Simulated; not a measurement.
**I(V) of Fe(100) / 6.5 Å vacuum / Fe(100)**

Aim: the current through Fe(100) / 6.5 Å vacuum / Fe(100) against voltage, with the density solved under bias.

Program: an electronic-structure code. Level of theory: plane-wave DFT, PBE, PAW files, collinear spin; density and current solved under bias between two reservoirs (Landauer), atoms on ideal sites; PAW set soft_1. Results are calculated unless marked as measured.

**1. Starting point**

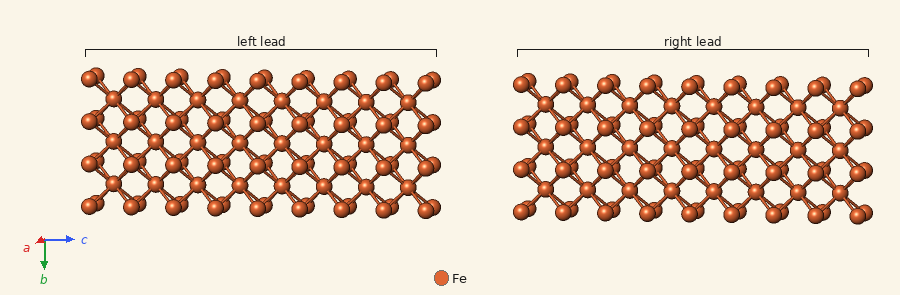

The cell as given, from the side, with the c axis across the page (iron orange). 1×3×1 cells are drawn. Some periodic images of atoms are drawn too.

The cell holds 34 atoms: 34 Fe. Cell: a = 2.866 Å, b = 2.866 Å, c = 66.364 Å, α = 90.0°, β = 90.0°, γ = 90.0°. It derives from Fe. Regions: left lead, 17 atoms (17 Fe); right lead, 17 atoms (17 Fe). Vacuum lies along c.

**2. Parallel moments**

The density is solved on a 7×7 mesh with one point along the slab's normal, since vacuum closes the cell; the transmission takes a finer 18×18 mesh, because tunnelling weighs small parts of the zone. The current is taken at 300 K, and the energy step of 0.036 eV resolves that Fermi function; the density is filled with the wider smearing of 0.1 eV, which the coarser mesh needs. The outer part of each lead acts as a reservoir.

input.yaml

```yaml
crystal:
  lattice:
    - [2.8665, 0.0, 0.0]
    - [0.0, 2.8665, 0.0]
    - [0.0, 0.0, 66.364]
  atoms:
    - { symbol: Fe, position: [0.0, 0.0, 0.1054788741], spin: 3.0 }
    - { symbol: Fe, position: [0.5, 0.5, 0.1270756736], spin: 3.0 }
    - { symbol: Fe, position: [0.0, 0.0, 0.148672473], spin: 3.0 }
    - { symbol: Fe, position: [0.5, 0.5, 0.1702692725], spin: 3.0 }
    - { symbol: Fe, position: [0.0, 0.0, 0.191866072], spin: 3.0 }
    - { symbol: Fe, position: [0.5, 0.5, 0.2134628714], spin: 3.0 }
    - { symbol: Fe, position: [0.0, 0.0, 0.2350596709], spin: 3.0 }
    - { symbol: Fe, position: [0.5, 0.5, 0.2566564704], spin: 3.0 }
    - { symbol: Fe, position: [0.0, 0.0, 0.2782532698], spin: 3.0 }
    - { symbol: Fe, position: [0.5, 0.5, 0.2998500693], spin: 3.0 }
    - { symbol: Fe, position: [0.0, 0.0, 0.3214468688], spin: 3.0 }
    - { symbol: Fe, position: [0.5, 0.5, 0.3430436683], spin: 3.0 }
    - { symbol: Fe, position: [0.0, 0.0, 0.3646404677], spin: 3.0 }
    - { symbol: Fe, position: [0.5, 0.5, 0.3862372672], spin: 3.0 }
    - { symbol: Fe, position: [0.0, 0.0, 0.4078340667], spin: 3.0 }
    - { symbol: Fe, position: [0.5, 0.5, 0.4294308661], spin: 3.0 }
    - { symbol: Fe, position: [0.0, 0.0, 0.4510276656], spin: 3.0 }
    - { symbol: Fe, position: [0.0, 0.0, 0.5489723344], spin: 3.0 }
    - { symbol: Fe, position: [0.5, 0.5, 0.5705691339], spin: 3.0 }
    - { symbol: Fe, position: [0.0, 0.0, 0.5921659333], spin: 3.0 }
    - { symbol: Fe, position: [0.5, 0.5, 0.6137627328], spin: 3.0 }
    - { symbol: Fe, position: [0.0, 0.0, 0.6353595323], spin: 3.0 }
    - { symbol: Fe, position: [0.5, 0.5, 0.6569563317], spin: 3.0 }
    - { symbol: Fe, position: [0.0, 0.0, 0.6785531312], spin: 3.0 }
    - { symbol: Fe, position: [0.5, 0.5, 0.7001499307], spin: 3.0 }
    - { symbol: Fe, position: [0.0, 0.0, 0.7217467302], spin: 3.0 }
    - { symbol: Fe, position: [0.5, 0.5, 0.7433435296], spin: 3.0 }
    - { symbol: Fe, position: [0.0, 0.0, 0.7649403291], spin: 3.0 }
    - { symbol: Fe, position: [0.5, 0.5, 0.7865371286], spin: 3.0 }
    - { symbol: Fe, position: [0.0, 0.0, 0.808133928], spin: 3.0 }
    - { symbol: Fe, position: [0.5, 0.5, 0.8297307275], spin: 3.0 }
    - { symbol: Fe, position: [0.0, 0.0, 0.851327527], spin: 3.0 }
    - { symbol: Fe, position: [0.5, 0.5, 0.8729243264], spin: 3.0 }
    - { symbol: Fe, position: [0.0, 0.0, 0.8945211259], spin: 3.0 }
magnetization:
  spin_polarized: true
kpoints:
  mp_grid: { grid: [7, 7, 1] }
hamiltonian:
  xc: pbe
  pseudopotentials: { kind: paw, paw: { folder: soft_1 } }
scf:
  occupations: { method: fermi_dirac, width: 0.1 }
  max_iter: 80
output:
  current_voltage:
    leads: [[7, 9], [24, 26]]
    bias: [0.2, 0.5, 1.0]
    kmesh: [18, 18]
    de: 0.036
    electrode_ends: [16, 17]
  write_potential: true
  write_density: true
  volumetric_format: npy
```

Command:

```console
dft run input.yaml --threads 4 --pin off --max-ram 15360MiB --backend cpu --events-out ev --progress --plain --runs-dir out
```

Numbers of over 12 decimals in the logs are rounded to 6 here.

Output:

```text
Engine: dft, x86_64-unknown-linux-gnu
Pseudopotentials: kind: paw
Pseudopotential: Fe, paw, valence charge 16, recommended cutoff 420 eV (normal), soft_1/Fe.paw
Functional definition: PBE
  parameter kappa = 0.804
  parameter beta = 0.066725
  exchange = pbe_x(kappa = kappa, mu = beta*pi^2/3)
  correlation = pbe_c(beta = beta)
Crystal: 34 atoms, lattice volume = 545.301 Å³
Basis set: ecut = 420 eV, 10673 PW (Γ)
Bands: 388, of which v1, the nominal top of the filled ones, is band 272 counted from 1 (271 counted from 0)
Symmetry: 16 space group operations
Space group: P4/mmm (ITA 123), of the structure as read, at distance tolerance 8.2e-5 Å
Magnetic group: BNS 123.339 (UNI 999), of the structure as read, at distance tolerance 8.2e-5 Å
k-points: 10 of 49
Non-local potential: Fe, projectors of the file, l = 0: 3, l = 1: 2, l = 2: 3, l = 3: 1
PAW form: soft (Blöchl's): semilocal exchange-correlation on the pseudo side does not see the compensation charge
PAW one-centre angular grid: Fe, 590 points (default); XC on 64 Gauss nodes
Initial density: superposition of atomic densities (neutral atoms: chi_scale 0, normalization atom)
Starting moments: Σ|m| = 102 μB on 34 of 34 sites
Initial wavefunctions: pseudopotential atomic-orbital guess
Functional: x = pbe(κ = 0.804, μ = 0.219515), c = pbe(β = 0.066725)
SCF iter   1: F=—  HF=-152331.654335 eV  |F-HF|=—  |Δ(HF+E_count)|=         —  Δρ=7.96e-2 (↑7.96e-2 ↓5.30e-2)  dr2=1.38e2  dr2_m=1.32e1  M=80.613 μB ∫|m|=81.921 μB  β_m=0.30  ethr=3.10e-3  ⟨swp⟩=6.5  Hψ=30591  notcnv=0  defer=574
Mixer restart at iter 1: flushing history
preconditioner: auto → LDOS  [metal: Δε(μ)=0.001 eV  Ē_g=7.733 eV  σ=0.100 eV  W_gap=0.00  n_scr=196 (ndim 8)  ℏωp=26.2 eV  f_vac=0.231  D(μ)=27.89/eV (n_scr^D=244)]
spin=Collinear: LDOS preconditioning applied to the charge; magnetization (m = ρ↑ − ρ↓) channel mixes plain (no charge-response kernel on spin).
SCF iter   2: F=—  HF=-152312.886915 eV  |F-HF|=—  |Δ(HF+E_count)|=    1.88e1  Δρ=2.74e-2 (↑1.60e-2 ↓2.74e-2)  dr2=1.18e1  dr2_m=1.96e0  M=84.470 μB ∫|m|=86.706 μB  β_m=0.32  ethr=3.10e-3  ⟨swp⟩=3.3  Hψ=14700  notcnv=0  defer=1071
SCF iter   3: F=—  HF=-152322.225332 eV  |F-HF|=—  |Δ(HF+E_count)|=    9.34e0  Δρ=1.69e-2 (↑1.37e-2 ↓1.69e-2)  dr2=2.10e-1  dr2_m=1.10e0  M=82.323 μB ∫|m|=85.021 μB  β_m=0.39  ethr=2.18e-3  ⟨swp⟩=3.0  Hψ=10543  notcnv=0  defer=1088
SCF iter   4: F=—  HF=-152327.662750 eV  |F-HF|=—  |Δ(HF+E_count)|=    5.44e0  Δρ=1.01e-2 (↑8.39e-3 ↓1.01e-2)  dr2=7.41e-1  dr2_m=3.96e-1  M=81.522 μB ∫|m|=84.672 μB  β_m=0.70  ethr=3.86e-5  ⟨swp⟩=3.0  Hψ=16355  notcnv=0  defer=1088
SCF iter   5: F=—  HF=-152330.929739 eV  |F-HF|=—  |Δ(HF+E_count)|=    3.27e0  Δρ=5.62e-3 (↑5.62e-3 ↓5.11e-3)  dr2=3.38e-1  dr2_m=7.66e-2  M=81.362 μB ∫|m|=84.972 μB  β_m=0.59  ethr=3.86e-5  ⟨swp⟩=2.5  Hψ=14106  notcnv=0  defer=1092
SCF iter   6: F=—  HF=-152331.569288 eV  |F-HF|=—  |Δ(HF+E_count)|=   6.40e-1  Δρ=2.61e-3 (↑2.61e-3 ↓2.26e-3)  dr2=1.66e-1  dr2_m=4.82e-3  M=80.999 μB ∫|m|=84.833 μB  β_m=0.55  ethr=3.86e-5  ⟨swp⟩=2.1  Hψ=14660  notcnv=0  defer=1086
SCF iter   7: F=—  HF=-152331.655756 eV  |F-HF|=—  |Δ(HF+E_count)|=   8.65e-2  Δρ=6.85e-4 (↑6.85e-4 ↓6.35e-4)  dr2=3.06e-2  dr2_m=7.54e-4  M=80.657 μB ∫|m|=84.609 μB  β_m=0.56  ethr=3.05e-5  ⟨swp⟩=2.0  Hψ=11348  notcnv=0  defer=1086
SCF iter   8: F=—  HF=-152331.656720 eV  |F-HF|=—  |Δ(HF+E_count)|=   9.63e-4  Δρ=5.74e-4 (↑5.74e-4 ↓2.19e-4)  dr2=1.84e-3  dr2_m=5.21e-4  M=80.549 μB ∫|m|=84.533 μB  β_m=0.58  ethr=5.63e-6  ⟨swp⟩=2.0  Hψ=9800  notcnv=0  defer=1086
SCF iter   9: F=—  HF=-152331.656738 eV  |F-HF|=—  |Δ(HF+E_count)|=   1.84e-5  Δρ=2.00e-4 (↑2.00e-4 ↓1.65e-4)  dr2=2.55e-4  dr2_m=1.13e-4  M=80.565 μB ∫|m|=84.546 μB  β_m=0.60  ethr=3.37e-7  ⟨swp⟩=3.1  Hψ=13072  notcnv=0  defer=1086
SCF iter  10: F=—  HF=-152331.656749 eV  |F-HF|=—  |Δ(HF+E_count)|=   1.13e-5  Δρ=1.17e-4 (↑1.17e-4 ↓8.05e-5)  dr2=9.09e-5  dr2_m=3.27e-5  M=80.563 μB ∫|m|=84.544 μB  β_m=0.57  ethr=4.69e-8  ⟨swp⟩=2.6  Hψ=13243  notcnv=0  defer=1086
SCF iter  11: F=—  HF=-152331.656747 eV  |F-HF|=—  |Δ(HF+E_count)|=   2.71e-6  Δρ=5.52e-5 (↑5.52e-5 ↓1.93e-5)  dr2=1.86e-5  dr2_m=3.42e-6  M=80.560 μB ∫|m|=84.543 μB  β_m=0.55  ethr=1.67e-8  ⟨swp⟩=2.2  Hψ=11473  notcnv=0  defer=1086
SCF iter  12: F=—  HF=-152331.656749 eV  |F-HF|=—  |Δ(HF+E_count)|=   2.36e-6  Δρ=2.39e-5 (↑2.39e-5 ↓1.34e-5)  dr2=3.52e-6  dr2_m=5.98e-7  M=80.565 μB ∫|m|=84.547 μB  β_m=0.51  ethr=3.42e-9  ⟨swp⟩=3.1  Hψ=15447  notcnv=0  defer=1086
SCF iter  13: F=—  HF=-152331.656749 eV  |F-HF|=—  |Δ(HF+E_count)|=   4.88e-8  Δρ=8.42e-6 (↑8.42e-6 ↓5.99e-6)  dr2=5.89e-7  dr2_m=1.84e-7  M=80.564 μB ∫|m|=84.546 μB  β_m=0.61  ethr=6.48e-10  ⟨swp⟩=2.5  Hψ=13244  notcnv=0  defer=1086
SCF iter  14: F=—  HF=-152331.656749 eV  |F-HF|=—  |Δ(HF+E_count)|=   2.79e-7  Δρ=4.23e-6 (↑4.23e-6 ↓2.59e-6)  dr2=1.28e-7  dr2_m=3.51e-8  M=80.564 μB ∫|m|=84.545 μB  β_m=0.58  ethr=1.08e-10  ⟨swp⟩=2.6  Hψ=12679  notcnv=0  defer=1086
SCF iter  15: F=—  HF=-152331.656749 eV  |F-HF|=—  |Δ(HF+E_count)|=   8.91e-8  Δρ=1.56e-6 (↑1.56e-6 ↓1.34e-6)  dr2=1.45e-8  dr2_m=6.96e-9  M=80.564 μB ∫|m|=84.545 μB  β_m=0.63  ethr=2.35e-11  ⟨swp⟩=2.7  Hψ=13645  notcnv=0  defer=1086
SCF iter  16: F=-152331.656749 eV  HF=-152331.656749 eV  |F-HF|=3.25e-8  |Δ(HF+E_count)|=   1.32e-8  Δρ=1.14e-6 (↑1.14e-6 ↓9.49e-7)  dr2=3.44e-8  dr2_m=1.26e-9  M=80.564 μB ∫|m|=84.545 μB  ethr=2.66e-12  ⟨swp⟩=12.4  Hψ=46990  notcnv=0
SCF 1 converged in 16 iterations: F = -152331.656749 eV  dr2 = 3.44e-8
  greatest PAW one-centre occupation: 1.001 electrons in one spin orbital (limit 2), on the Fe atom at site 17 (counted from 0), in its partial waves of l = 1
bias +0 V, iteration  1: dr2 2.34e-1 eV, mean Fermi level 12.0257 eV
bias +0 V, iteration  2: dr2 1.20e-1 eV, mean Fermi level 12.0282 eV
bias +0 V, iteration  3: dr2 3.00e-3 eV, mean Fermi level 12.0240 eV
bias +0 V, iteration  4: dr2 7.70e-4 eV, mean Fermi level 12.0278 eV
bias +0 V, iteration  5: dr2 8.32e-4 eV, mean Fermi level 12.0277 eV
bias +0 V, iteration  6: dr2 2.89e-4 eV, mean Fermi level 12.0281 eV
bias +0 V, iteration  7: dr2 2.02e-4 eV, mean Fermi level 12.0275 eV
bias +0 V, iteration  8: dr2 2.21e-5 eV, mean Fermi level 12.0286 eV
bias +0 V, iteration  9: dr2 8.87e-5 eV, mean Fermi level 12.0283 eV
bias +0 V, iteration 10: dr2 2.63e-5 eV, mean Fermi level 12.0282 eV
bias +0 V, iteration 11: dr2 1.21e-6 eV, mean Fermi level 12.0281 eV
bias +0 V, iteration 12: dr2 8.77e-7 eV, mean Fermi level 12.0283 eV
bias +0 V, iteration 13: dr2 1.55e-7 eV, mean Fermi level 12.0282 eV
bias +0 V, iteration 14: dr2 8.16e-8 eV, mean Fermi level 12.0282 eV
bias +0.2 V, iteration  1: dr2 2.57e2 eV, mean Fermi level 12.0324 eV
bias +0.2 V, iteration  2: dr2 3.08e1 eV, mean Fermi level 12.0263 eV
bias +0.2 V, iteration  3: dr2 1.13e0 eV, mean Fermi level 12.0276 eV
bias +0.2 V, iteration  4: dr2 6.70e-2 eV, mean Fermi level 12.0308 eV
bias +0.2 V, iteration  5: dr2 8.06e-2 eV, mean Fermi level 12.0263 eV
bias +0.2 V, iteration  6: dr2 1.09e-1 eV, mean Fermi level 12.0310 eV
bias +0.2 V, iteration  7: dr2 2.35e-1 eV, mean Fermi level 12.0251 eV
bias +0.2 V, iteration  8: dr2 3.75e-2 eV, mean Fermi level 12.0290 eV
bias +0.2 V, iteration  9: dr2 2.13e-2 eV, mean Fermi level 12.0282 eV
bias +0.2 V, iteration 10: dr2 1.46e-2 eV, mean Fermi level 12.0290 eV
bias +0.2 V, iteration 11: dr2 5.54e-3 eV, mean Fermi level 12.0284 eV
bias +0.2 V, iteration 12: dr2 4.06e-4 eV, mean Fermi level 12.0286 eV
bias +0.2 V, iteration 13: dr2 4.10e-4 eV, mean Fermi level 12.0285 eV
bias +0.2 V, iteration 14: dr2 2.21e-4 eV, mean Fermi level 12.0288 eV
bias +0.2 V, iteration 15: dr2 1.37e-5 eV, mean Fermi level 12.0286 eV
bias +0.2 V, iteration 16: dr2 3.56e-5 eV, mean Fermi level 12.0286 eV
bias +0.2 V, iteration 17: dr2 2.80e-5 eV, mean Fermi level 12.0285 eV
bias +0.2 V, iteration 18: dr2 2.12e-6 eV, mean Fermi level 12.0286 eV
bias +0.2 V, iteration 19: dr2 5.22e-7 eV, mean Fermi level 12.0286 eV
bias +0.2 V, iteration 20: dr2 8.22e-8 eV, mean Fermi level 12.0286 eV
bias +0.5 V, iteration  1: dr2 6.45e1 eV, mean Fermi level 12.0300 eV
bias +0.5 V, iteration  2: dr2 1.84e1 eV, mean Fermi level 12.0269 eV
bias +0.5 V, iteration  3: dr2 8.91e-1 eV, mean Fermi level 12.0274 eV
bias +0.5 V, iteration  4: dr2 1.97e-2 eV, mean Fermi level 12.0302 eV
bias +0.5 V, iteration  5: dr2 3.22e-2 eV, mean Fermi level 12.0287 eV
bias +0.5 V, iteration  6: dr2 3.94e-2 eV, mean Fermi level 12.0284 eV
[...]
bias +1 V, iteration  6: dr2 2.50e-3 eV, mean Fermi level 12.0280 eV
bias +1 V, iteration  7: dr2 7.94e-5 eV, mean Fermi level 12.0286 eV
bias +1 V, iteration  8: dr2 1.81e-5 eV, mean Fermi level 12.0285 eV
bias +1 V, iteration  9: dr2 1.73e-5 eV, mean Fermi level 12.0285 eV
bias +1 V, iteration 10: dr2 8.15e-6 eV, mean Fermi level 12.0285 eV
bias +1 V, iteration 11: dr2 5.54e-6 eV, mean Fermi level 12.0285 eV
bias +1 V, iteration 12: dr2 1.21e-6 eV, mean Fermi level 12.0285 eV
bias +1 V, iteration 13: dr2 1.01e-6 eV, mean Fermi level 12.0285 eV
bias +1 V, iteration 14: dr2 7.68e-7 eV, mean Fermi level 12.0285 eV
bias +1 V, iteration 15: dr2 2.12e-7 eV, mean Fermi level 12.0285 eV
bias +1 V, iteration 16: dr2 1.09e-7 eV, mean Fermi level 12.0285 eV
bias +1 V, iteration 17: dr2 1.91e-8 eV, mean Fermi level 12.0285 eV
transmission: 396 of 3960 steps passed
transmission: 792 of 3960 steps passed
[...]
transmission: 4070 of 4070 steps passed
WARN: The output density's exchange-correlation potential varies sharply where the density is thin. Do not read a vacuum level from v_tot or v_xc, or from such a field of the output density. On a cell that repeats whose density bears no net charge and no dipole along the vacuum's axis use v_es (v_loc + v_h of the components); under efield.dipole_correction with no amplitude use v_es + v_field, which holds any externa [...]
SCF converged after 16 iterations
Magnetization: 80.5638 μB (312.2819 up, 231.7181 down)
Absolute magnetization: 84.5489 μB (∫|ρ↑−ρ↓|, with the PAW one-centre terms)
Spin contamination: 1.4122 ħ² per cell (⟨S²⟩ above its minimum at these occupations)
Per-site moments (μB) at R_I (Å): [(2.983633, 1.024016), (2.415394, 1.024015), (2.413200, 1.024015), (2.292528, 1.024016), (2.296095, 1.024015), (2.275520, 1.024015), (2.279445, 1.024016), (2.270918, 1.024015), (2.275854, 1.024015), (2.270937, 1.024016), (2.279394, 1.024016), (2.275582, 1.024015), (2.295969, 1.024015), (2.292599, 1.024016), (2.412961, 1.024015), (2.415335, 1.024015), (2.984753, 1.024016), (2.984753,  [...]
Free energy (F): -152331.656749 eV
Harris-Foulkes:  -152331.656749 eV  (|F-HF|=3.25e-8)
Internal energy: -152330.492953 eV  (E = F + TS)
E sigma→0 (E₀):  -152331.074851 eV
Entropy (-TS):   -1.163796 eV (-34.229 meV/atom)
Fermi energy:    12.022414 eV
--- Per-component energies (eV) ---
  E_band       = -10711.267774
  E_kinetic    = 11191.170718
  E_local      = -1058397.369847  (includes V_loc(G=0)·N_el)
  E_nonlocal   = 9861.468084
  E_hartree    = 521253.558419
  E_xc         = -3741.227304
  E_vxc        = -4804.199277  (∫ρ·V_xc dr)
  E_paw        = -46994.089834  (= ΣΔE_a)
  E_vpaw       = -11069.310736  (= ΣTr[D̂ρ^β])
  E_aug_tail   = -0.036217  (compensation charges beyond the density's cutoff)
  E_ewald      = 414496.033027
  E_smearing   = -1.163796  (= −TS)
  E_closure    = -0.000000  (closes the sum)
  Σ components = -152331.656749   (vs F -152331.656749, Δ=0.00e0)
--- Band table (eV; the first three rows and the last of 20) ---
  k-point 0 ↑: bands = [... 268 lower, 10.8138, 10.8138, 10.8159, 10.8159, 10.9114, 10.9114, 10.9555, 10.9558, ... 112 higher]
  k-point 1 ↑: bands = [... 268 lower, 10.7779, 10.7781, 10.7901, 10.7907, 10.8833, 10.8837, 10.9643, 10.9648, ... 112 higher]
  k-point 2 ↑: bands = [... 268 lower, 10.8125, 10.8127, 10.8215, 10.8217, 10.8261, 10.8266, 10.8791, 10.8792, ... 112 higher]
  k-point 9 ↓: bands = [... 268 lower, 13.9559, 13.9559, 13.9564, 13.9566, 13.9770, 13.9770, 13.9800, 13.9800, ... 112 higher]
--- Current–voltage curve ---
  leads      : [7, 9] from 7.00 to 29.93 and [24, 26] from 36.43 to 59.36 Å, reservoirs outside 21.59 and 44.77
  electrodes : end at 29.93 and 36.43 Å
  density    : 412 bands, filled at a thermal energy of 1.000e-1 eV; current at 300 K
  bias (V)   current (A)   every other point   every other energy   edges, levels   drop (V)   electrons moved   misfit (meV)   iterations
        +0      0.0000e0            0.0000e0             0.0000e0        0.0000e0     +0.000            0.00e0           40.6   14
      +0.2     1.2927e-7           8.5600e-8            1.2865e-7       3.7215e-9     +0.200           2.62e-3           40.7   20
      +0.5     3.2536e-7           2.5053e-7            3.3130e-7       1.3431e-8     +0.498           5.71e-3           41.3   22
        +1     5.5750e-7           4.7907e-7            5.5692e-7       4.6331e-8     +0.995           1.32e-2           41.3   17
  At 0 V the conductance is 2.1179e-6 S, 2.5775e13 S/m².
```

Run time: 25 min. Hardware: 4 threads of AMD EPYC 9R45, shared host; peak memory 7.7 GiB; 1.5 h of CPU time.

Reading the cycles: dr2 is the Hartree energy of the density residual (eV), the measure of convergence; HF is the Harris–Foulkes estimate of the energy, which meets the free energy F at convergence.

This step gave:

```
free energy                               : -152331.6567 eV
energy at zero smearing                   : -152331.0749 eV
Fermi energy                              : 12.02 eV
magnetization                             : 80.56 μB
absolute magnetization                    : 84.55 μB
conductance at 0 V                        : 2.58e13 S/m²
conductance at 0 V per cell               : 0.02733 G₀
current at 0.2 V                          : 1.29e-7 A
voltage drop at 0.2 V                     : 0.1995 V
current at 0.5 V                          : 3.25e-7 A
voltage drop at 0.5 V                     : 0.4981 V
current at 1 V                            : 5.58e-7 A
voltage drop at 1 V                       : 0.9954 V
cell area                                 : 8.217 Å²
I/V at the lowest positive bias, per cell : 0.008342 G₀
```

Cell area 8.217 Å². Table of current through one cell by bias:

| bias (V) | I (μA) | current ampere up (μA) | current_ampere down (μA) |
| --- | --- | --- | --- |
| 0.000 | 0 | 0 | 0 |
| 0.200 | 0.129 | 0.0500 | 0.0793 |
| 0.500 | 0.325 | 0.128 | 0.197 |
| 1.000 | 0.558 | 0.252 | 0.305 |

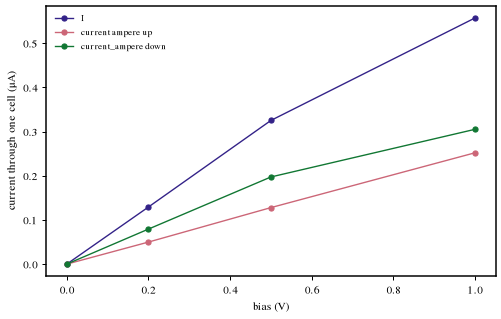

Current through one cell against bias.

Curves for up to five of the biases; the window between the two Fermi levels is ±V/2. Transmission per spin, zone mean, spin up against energy, zero at the mean Fermi level; read off at these points:

| energy (eV) | 0 V | 0.2 V | 0.5 V | 1 V |
| --- | --- | --- | --- | --- |
| -0.70 | - | - | - | 0.00118 |
| -0.60 | - | - | - | 0.00101 |
| -0.50 | - | - | 0.00309 | 0.00314 |
| -0.40 | - | - | 0.00342 | 0.00320 |
| -0.30 | - | 0.00443 | 0.00429 | 0.00369 |
| -0.20 | 0.00518 | 0.00510 | 0.00495 | 0.00453 |
| -0.10 | 0.00581 | 0.00578 | 0.00531 | 0.00515 |
| 0.00 | 0.00654 | 0.00643 | 0.00617 | 0.00618 |
| 0.10 | 0.00710 | 0.00701 | 0.00731 | 0.00711 |
| 0.14 | 0.00844 | 0.00746 | 0.00863 | 0.00787 |
| 0.20 | 0.00915 | 0.00827 | 0.00853 | 0.00806 |
| 0.22 | 0.00999 | 0.00842 | 0.00860 | 0.00809 |
| 0.30 | - | 0.00951 | 0.00904 | 0.00906 |
| 0.32 | - | 0.0104 | 0.00957 | 0.00898 |
| 0.40 | - | - | 0.0100 | 0.0107 |
| 0.50 | - | - | 0.0109 | 0.0113 |
| 0.60 | - | - | - | 0.0124 |
| 0.70 | - | - | - | 0.0152 |

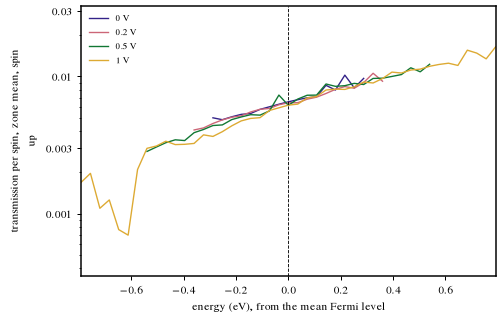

Transmission per spin, zone mean, spin up against energy.

Curves for up to five of the biases; the window between the two Fermi levels is ±V/2. Table of transmission per spin, zone mean, spin down by energy, zero at the mean Fermi level; read off at these points:

| energy (eV) | 0 V | 0.2 V | 0.5 V | 1 V |
| --- | --- | --- | --- | --- |
| -0.60 | - | - | - | 2.7e-4 |
| -0.40 | - | - | 0.00109 | 7.0e-4 |
| -0.25 | 0.00285 | 0.00192 | 0.0194 | 6.7e-4 |
| -0.20 | 0.00282 | 0.00322 | 0.00711 | 0.00120 |
| -0.11 | 0.00352 | 0.0189 | 0.00283 | 0.00234 |
| 0.00 | 0.0603 | 0.00446 | 0.00657 | 0.00594 |
| 0.07 | 0.0639 | 0.00948 | 0.00841 | 0.00983 |
| 0.14 | 0.0203 | 0.0289 | 0.0118 | 0.0168 |
| 0.20 | 0.0258 | 0.0225 | 0.0222 | 0.0145 |
| 0.32 | - | 0.0337 | 0.0423 | 0.0145 |
| 0.40 | - | - | 0.0184 | 0.00926 |
| 0.50 | - | - | 0.0313 | 0.0314 |
| 0.60 | - | - | - | 0.0159 |

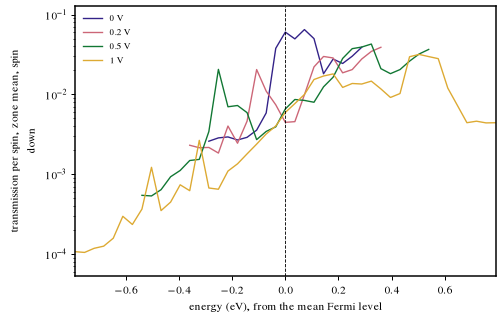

Transmission per spin, zone mean, spin down, plotted against energy.

(Part 1 of 2 ends here.)

[Logs are printed without paths, hosts, clocks, repeated set-up lines and the standing remarks that a program may print on its own settings, such as how far it seeks lower states.]

[Hosts, paths, dates, database ids (printed as entryN), source tags and the programs' standing remarks are cut or masked in the printed files.]
